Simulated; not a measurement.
# A vibronic line shape

A model of a colour centre with displaced harmonic modes; the modes are chosen for illustration and stand for no material. The left panel shows four vibrations and how strongly an electronic transition excites each, the right one the spectrum that follows at 77 K. The transition without any vibration lies at 11.850 eV (dashed).

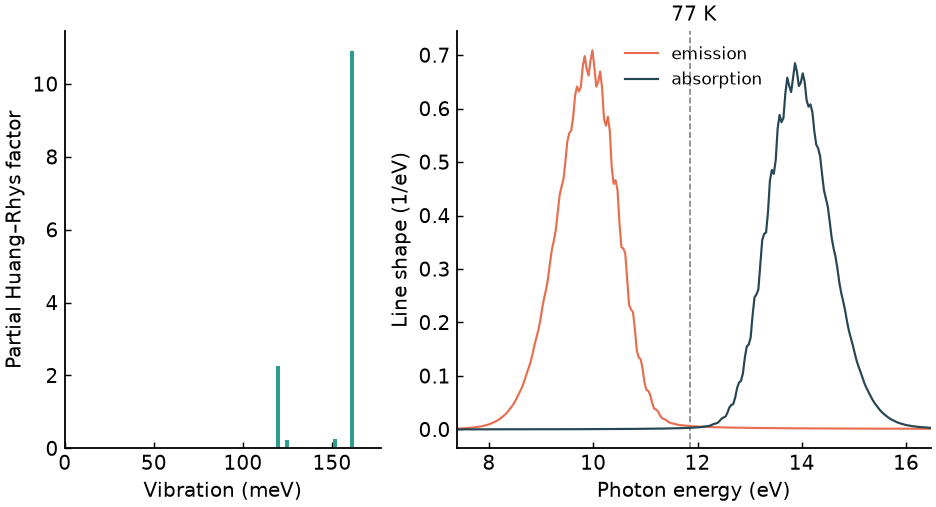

The Huang–Rhys factors add up to 13.66, the mean number of quanta that the transition leaves behind at low temperature. The mode at 161.2 meV carries the largest part of the relaxation energy, which is 2.10 eV in all. At absolute zero the zero-phonon line has a share exp(−13.66) = 1.2 × 10⁻⁶ of the line shape, before the factor of the photon energy that emission and absorption add, so the spectrum is all sideband. Emission peaks at 9.985 eV and absorption at 13.870 eV, on either side of the zero-phonon line.

Values given without a source come from calculations.

The run (sum-sidebands (post-processing)) took 1.1 s on 1 thread of Arm Neoverse N1, shared host.
